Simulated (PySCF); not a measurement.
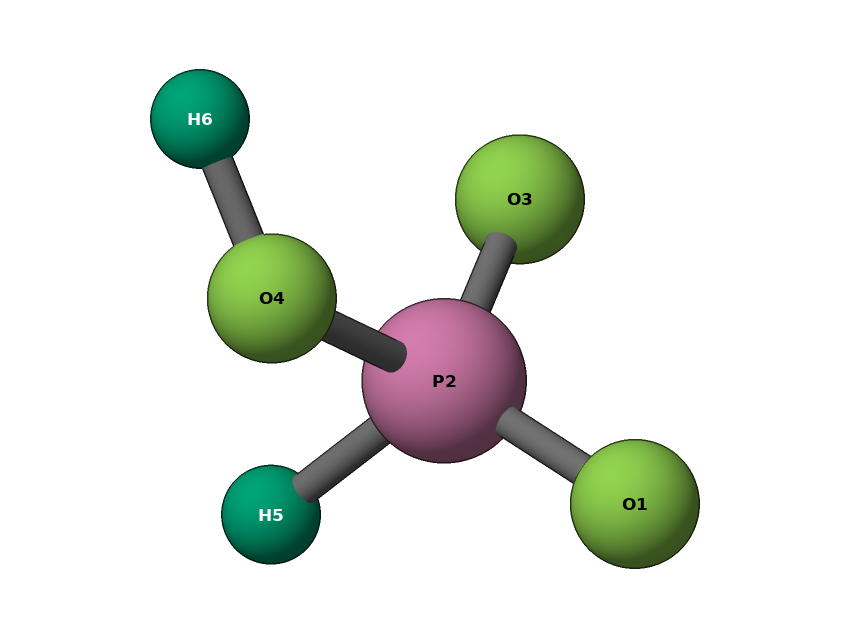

The questions are on isotropic NMR shieldings of the H atoms. Charge −1, singlet. Geometry: a distorted geometry made from a computed GFN2-xTB structure, not a minimum. Method: GIAO PBE0/pcSseg-1 NMR shielding, non-relativistic, gas phase (PySCF 2.14.0).

List the isotropic NMR shieldings of the H atoms.

```
atom  σ (ppm)
  H5    23.18
  H6    25.51
```

The PBE0/pcSseg-1 NMR shielding run behind this (6 atoms in its input) needed 3.4 s (wall time) on one thread of Arm Neoverse V2, with a peak memory of 0.37 GiB. The host was shared with other jobs.
